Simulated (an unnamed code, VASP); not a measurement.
# Au (Au(100)): VASP beside the unnamed code, part 2 of 2

Aim: how closely do two programs agree when they are given the same cell, functional and k mesh?

VASP 6.6.1 and the unnamed code.

So far: The starting structure; VASP: single point, PBEsol.

**3. The unnamed code: single point, PBEsol**

Level of this step: the unnamed code beside VASP: Kohn-Sham DFT, plane waves, PBEsol (unnamed code).

The unnamed code runs on its default PAW (the set named soft_2) files.

The same cell, functional, mesh and smearing now go to the unnamed code, which takes its cutoff from its data sets.

File input.yaml:

```yaml
crystal:
  lattice:
    - [5.7719334496, 0.0, 0.0]
    - [0.0, 5.7719334496, 0.0]
    - [0.0, 0.0, 21.1220599242]
  atoms:
    - { symbol: Au, position: [0.25, 0.25, 0.355079] }
    - { symbol: Au, position: [0.75, 0.25, 0.355079] }
    - { symbol: Au, position: [0.25, 0.75, 0.355079] }
    - { symbol: Au, position: [0.75, 0.75, 0.355079] }
    - { symbol: Au, position: [0.0, 0.0, 0.451693] }
    - { symbol: Au, position: [0.5, 0.0, 0.451693] }
    - { symbol: Au, position: [0.0, 0.5, 0.451693] }
    - { symbol: Au, position: [0.5, 0.5, 0.451693] }
    - { symbol: Au, position: [0.25, 0.25, 0.5488952543] }
    - { symbol: Au, position: [0.75, 0.25, 0.5488952543] }
    - { symbol: Au, position: [0.25, 0.75, 0.5488952543] }
    - { symbol: Au, position: [0.75, 0.75, 0.5488952543] }
    - { symbol: Au, position: [0.0, 0.0, 0.6442559031] }
    - { symbol: Au, position: [0.5, 0.0, 0.6442559031] }
    - { symbol: Au, position: [0.0, 0.5, 0.6442559031] }
    - { symbol: Au, position: [0.5, 0.5, 0.6442559031] }
hamiltonian:
  xc: pbesol
  pseudopotentials: { kind: paw }
kpoints:
  mp_grid: { grid: [4, 4, 1] }
scf:
  occupations: { method: methfessel_paxton, width: 0.15 }
  n_extra_bands: 8
efield:
  axis: 3
  dipole_correction: true
  ramp_width: 0.04
output:
  forces: true
  eigenvalues: true
```

On the command line:

```
$ dft run input.yaml --threads 4 --pin off --max-ram 9216MiB --backend cpu --events-out ev --progress --plain --runs-dir out
```

Numbers of over 12 decimals in the logs are rounded to 6 here.

Log:

```text
scf.n_extra_bands = 8 over 152 filled bands (N_el = 304.0): the run solves 160 bands
Engine: dft, aarch64-unknown-linux-gnu
Pseudopotentials: kind: paw
Pseudopotential: Au, paw, valence charge 19, recommended cutoff 420 eV (normal), Au.paw
Functional definition: PBEsol
  exchange = pbesol_x
  correlation = pbesol_c
Crystal: 16 atoms, lattice volume = 703.686 Å³
Basis set: ecut = 420 eV, 13851 PW (Γ), exchange–correlation on 80×80×288 points (8 copies of the dense FFT grid, shifted against one another)
Bands: 160, of which v1, the nominal top of the filled ones, is band 152 counted from 1 (151 counted from 0)
Symmetry: 32 space group operations
Space group: P4mm (ITA 99), of the structure as read, at distance tolerance 8.9e-5 Å
k-points: 6 of 16
Non-local potential: Au, projectors of the file, l = 0: 3, l = 1: 2, l = 2: 2, l = 3: 1
PAW form: soft (Blöchl's): semilocal exchange-correlation on the pseudo side does not see the compensation charge
PAW frozen core: Au, regenerated for the run's functional, and the local potential with it (the file was generated under x = pbe(κ = 0.804, μ = 0.219515), c = pbe(β = 0.066725))
PAW one-centre angular grid: Au, 590 points (default); XC on 64 Gauss nodes
Initial density: superposition of atomic densities (neutral atoms: chi_scale 0, normalization atom), corrected by the library's trained network
Initial wavefunctions: pseudopotential atomic-orbital guess
Functional: x = pbesol(κ = 0.804, μ = 0.123457), c = pbesol(β = 0.046)
SCF iter   1: F=—  HF=-208108.530970 eV  |F-HF|=—  |Δ(HF+E_count)|=         —  Δρ=6.05e-3  dr2=1.22e0  ethr=1.77e-3  p=0.001 e·Å  D=2.52e-4 V/Å  ΔV_dip=-0.01 eV  dr2_dipole=4.66e-5  V_vac-E_F(+/−)=4.79/4.79 eV  ⟨swp⟩=6.5  Hψ=3694  notcnv=0
efield: sawtooth ramp at fractional position 0.9797 (placed from the atoms, in the widest stretch of the axis that holds none; the zero of the levels goes with the place), width 0.0400; the density the first Hamiltonian is built on has a dipole p = 0.001 e·Å; the dipole correction subtracts the counter field D = 2.52e-4 V/Å, which shifts the + side's vacuum level by -0.01 eV against the − side's; the planar-averaged density in the ramp window peaks in size at 1.7e-5 e/Å³
preconditioner: auto → LDOS  [insulator: Δε(μ)=0.246 eV  Ē_g=5.367 eV  σ=0.150 eV  W_gap=0.52  n_scr=154 (ndim 8)  ℏωp=18.6 eV  f_vac=0.555  D(μ)=8.31/eV (n_scr^D=36)  ε∞_Penn≈13.0  β→1.0]
SCF iter   2: F=—  HF=-208108.484717 eV  |F-HF|=—  |Δ(HF+E_count)|=   4.63e-2  S|Δr|=    0.00e0  Δρ=4.52e-3  dr2=1.46e-1  ethr=4.01e-4  p=0.002 e·Å  D=3.96e-4 V/Å  ΔV_dip=-0.01 eV  dr2_dipole=3.26e-5  V_vac-E_F(+/−)=5.03/5.04 eV  ⟨swp⟩=2.2  Hψ=1804  notcnv=0
SCF iter   3: F=—  HF=-208108.452943 eV  |F-HF|=—  |Δ(HF+E_count)|=   3.18e-2  S|Δr|=    0.00e0  Δρ=1.59e-3  dr2=5.94e-2  ethr=4.81e-5  p=0.002 e·Å  D=5.06e-4 V/Å  ΔV_dip=-0.01 eV  dr2_dipole=1.81e-5  V_vac-E_F(+/−)=5.02/5.03 eV  ⟨swp⟩=2.0  Hψ=1601  notcnv=0
SCF iter   4: F=—  HF=-208108.446278 eV  |F-HF|=—  |Δ(HF+E_count)|=   6.66e-3  S|Δr|=    0.00e0  Δρ=7.94e-4  dr2=1.38e-2  ethr=1.96e-5  p=0.002 e·Å  D=4.47e-4 V/Å  ΔV_dip=-0.01 eV  dr2_dipole=2.79e-6  V_vac-E_F(+/−)=5.05/5.06 eV  ⟨swp⟩=2.2  Hψ=1483  notcnv=0
SCF iter   5: F=—  HF=-208108.444416 eV  |F-HF|=—  |Δ(HF+E_count)|=   1.86e-3  S|Δr|=    0.00e0  Δρ=1.81e-4  dr2=9.15e-4  ethr=4.56e-6  p=0.002 e·Å  D=4.60e-4 V/Å  ΔV_dip=-0.01 eV  dr2_dipole=2.60e-6  V_vac-E_F(+/−)=5.07/5.08 eV  ⟨swp⟩=2.2  Hψ=1356  notcnv=0
SCF iter   6: F=—  HF=-208108.444381 eV  |F-HF|=—  |Δ(HF+E_count)|=   3.47e-5  S|Δr|=    0.00e0  Δρ=3.66e-5  dr2=1.96e-5  ethr=3.01e-7  p=0.002 e·Å  D=4.39e-4 V/Å  ΔV_dip=-0.01 eV  dr2_dipole=4.06e-7  V_vac-E_F(+/−)=5.08/5.09 eV  ⟨swp⟩=2.2  Hψ=1550  notcnv=0
SCF iter   7: F=—  HF=-208108.444032 eV  |F-HF|=—  |Δ(HF+E_count)|=   3.49e-4  S|Δr|=    0.00e0  Δρ=1.49e-5  dr2=2.04e-6  ethr=6.46e-9  p=0.002 e·Å  D=4.31e-4 V/Å  ΔV_dip=-0.01 eV  dr2_dipole=6.92e-8  V_vac-E_F(+/−)=5.08/5.09 eV  ⟨swp⟩=2.7  Hψ=1897  notcnv=0
SCF iter   8: F=—  HF=-208108.444033 eV  |F-HF|=—  |Δ(HF+E_count)|=   6.95e-7  S|Δr|=    0.00e0  Δρ=5.61e-6  dr2=6.97e-7  ethr=6.70e-10  p=0.002 e·Å  D=4.24e-4 V/Å  ΔV_dip=-0.01 eV  dr2_dipole=1.10e-8  V_vac-E_F(+/−)=5.08/5.09 eV  ⟨swp⟩=3.0  Hψ=1952  notcnv=0
SCF iter   9: F=-208108.444033 eV  HF=-208108.444033 eV  |F-HF|=1.85e-8  |Δ(HF+E_count)|=   1.64e-7  S|Δr|=    0.00e0  Δρ=1.93e-6  dr2=7.52e-8  ethr=3.29e-11  p=0.002 e·Å  D=4.22e-4 V/Å  ΔV_dip=-0.01 eV  dr2_dipole=2.23e-9  V_vac-E_F(+/−)=5.08/5.09 eV  ⟨swp⟩=8.0  Hψ=4450  notcnv=0
SCF 1 converged in 9 iterations: F = -208108.444033 eV  dr2 = 7.52e-8
  greatest PAW one-centre occupation: 1.001 electrons in one spin orbital (limit 2), on the Au atom at site 7 (counted from 0), in its partial waves of l = 0
SCF converged after 9 iterations
Stability not checked: this state was not tested for a lower state beside it, because cold or Methfessel-Paxton smearing, or corrected tetrahedra, fill the levels in a way that the test cannot read (fill_not_monotonic; see scf.lower_state_search)
Free energy (F): -208108.444033 eV
Harris-Foulkes:  -208108.444033 eV  (|F-HF|=1.85e-8)
Internal energy: -208108.422967 eV  (E = F + TS)
E sigma→0 (E₀):  -208108.438767 eV
Entropy (-TS):   -0.021067 eV (-1.317 meV/atom)
Fermi energy:    4.794118 eV
Step filling:    the computed levels leave a gap of 0.0283 eV = 0.2 smearing widths at the electron count; against every level under it full and every level over it empty, smearing changes F+E_penalty+E_count by -14.177 meV and its σ→0 estimate by -8.910 meV
Dipole field:    D = 0.000388 V/Å  (p = 0.001508 e·Å, saw-weighted, corrected)
Work function:   Φ+ = 5.0844 eV   Φ− = 5.0925 eV
Levels:          The Fermi level and band energies are counted from a zero that moves with the ramp; work functions are not
--- Per-component energies (eV) ---
  E_band       = -8055.267586
  E_kinetic    = 9666.196962
  E_local      = -369341.465263  (includes V_loc(G=0)·N_el)
  E_nonlocal   = 1245.436381
  E_hartree    = 180288.051256
  E_xc         = -3613.429681
  E_vxc        = -4377.426031  (∫ρ·V_xc dr)
  E_paw        = -153054.808534  (= ΣΔE_a)
  E_vpaw       = -5824.280219  (= ΣTr[D̂ρ^β])
  E_aug_tail   = 0.022890  (compensation charges beyond the density's cutoff)
  E_efield     = 0.000000  (sawtooth field / dipole correction)
  E_vefield    = -0.000780  (∫n·V_field dr)
  E_ewald      = 126696.621358
  E_core_change = 4.951665  (= ΣΔE_core)
  E_smearing   = -0.021067  (= −TS)
  E_closure    = -0.000000  (closes the sum)
  Σ components = -208108.444033   (vs F -208108.444033, Δ=0.00e0)
--- Forces (eV/Å), atoms counted from 1 ---
  atom   1  Au     0.00000000    -0.00000000     0.13384132
  atom   2  Au     0.00000000     0.00000000     0.13384132
  atom   3  Au     0.00000000     0.00000000     0.13384132
  atom   4  Au     0.00000000     0.00000000     0.13384132
  atom   5  Au    -0.00000000     0.00000000    -0.11278323
  atom   6  Au    -0.00000000    -0.00000000    -0.11278323
  atom   7  Au    -0.00000000     0.00000000    -0.11278323
  atom   8  Au    -0.00000000     0.00000000    -0.11278323
  atom   9  Au     0.00000000    -0.00000000     0.00347332
  atom  10  Au     0.00000000    -0.00000000     0.00347332
  atom  11  Au     0.00000000    -0.00000000     0.00347332
  atom  12  Au     0.00000000    -0.00000000     0.00347332
  atom  13  Au    -0.00000000     0.00000000    -0.02453188
  atom  14  Au    -0.00000000    -0.00000000    -0.02453188
  atom  15  Au    -0.00000000    -0.00000000    -0.02453188
  atom  16  Au    -0.00000000    -0.00000000    -0.02453188
  max |Σ_I F_I| component: 1.86e-6 eV/Å
--- Band table (eV; the first three rows and the last of 6) ---
  k-point 0: bands = [... 148 lower, 4.5028, 4.5028, 4.5092, 4.5092, 4.8074, 4.8074, 4.8263, 4.8263, ... 4 higher]
  k-point 1: bands = [... 148 lower, 3.1689, 4.5952, 4.8546, 4.8555, 4.8879, 5.5008, 5.5055, 6.2011, ... 4 higher]
  k-point 2: bands = [... 148 lower, 3.4860, 3.4860, 5.4373, 5.4373, 5.4388, 5.4388, 6.0530, 6.0530, ... 4 higher]
  k-point 5: bands = [... 148 lower, 3.2821, 3.2821, 3.2821, 3.2821, 4.8656, 4.8656, 4.8656, 4.8656, ... 4 higher]
```

Run time: 17 s. Hardware: 4 threads of Arm Neoverse V1, shared host; peak memory 2.2 GiB.

**4. Side by side**

Known differences besides the PAW data sets themselves: the data sets hold 304 valence electrons in the unnamed code (default PAW (the set named soft_2) files) and 176 in VASP; the cutoff is 420 eV in the unnamed code and 440 eV in VASP (PREC = Normal, projectors in real space); the unnamed code makes its cores anew for this functional, VASP keeps those of its PBE data sets. Total energies have different zeros and are not compared.

Both answers:

```csv
quantity,unnamed code,VASP,difference
"work function, lower of the two faces (eV)",5.08,5.08,0.00
"work function, higher of the two faces (eV)",5.09,5.09,0.00
```

Forces on 10 of the 16 atoms, picked by the larger force of the two programs (eV/Å; atoms numbered as in POSCAR):

```csv
atom,"unnamed code x, y, z","VASP x, y, z"
Au1,"0.000, 0.000, 0.134","0.000, 0.000, 0.164"
Au2,"0.000, 0.000, 0.134","0.000, 0.000, 0.164"
Au3,"0.000, 0.000, 0.134","0.000, 0.000, 0.164"
Au4,"0.000, 0.000, 0.134","0.000, 0.000, 0.164"
Au5,"0.000, 0.000, -0.113","0.000, 0.000, -0.119"
Au6,"0.000, 0.000, -0.113","0.000, 0.000, -0.119"
Au7,"0.000, 0.000, -0.113","0.000, 0.000, -0.119"
Au8,"0.000, 0.000, -0.113","0.000, 0.000, -0.119"
Au13,"0.000, 0.000, -0.025","0.000, 0.000, -0.024"
Au14,"0.000, 0.000, -0.025","0.000, 0.000, -0.024"
```

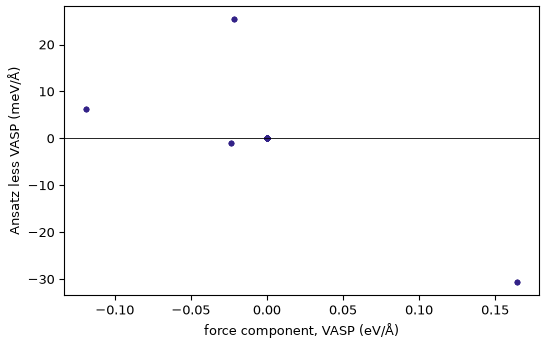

Difference of the force components against their size.

The forces differ by 12 meV/Å r.m.s., which is 19.6 % of the r.m.s. force of 0.06 eV/Å (both taken over all components, held atoms included).

**5. Results**

| Property | Result |
| --- | --- |
| r.m.s. force difference (single point, PBEsol) | 12 meV/Å |

What this shows: The r.m.s. force difference is 12 meV/Å (single point, PBEsol), at about the 12 meV/Å picked in this series as the mark of a large difference. Differences of this kind measure data sets and numerical settings, not the functional's error against experiment.

[Lines on the potential files, build, host, timing and source positions are cut from VASP's logs without a mark.]

[Logs are printed without paths, hosts, clocks, repeated set-up lines and the standing remarks that a program may print on its own settings, such as how far it seeks lower states.]

[Hosts, paths, dates, database ids (printed as entryN), source tags and the programs' standing remarks are cut or masked in the printed files.]
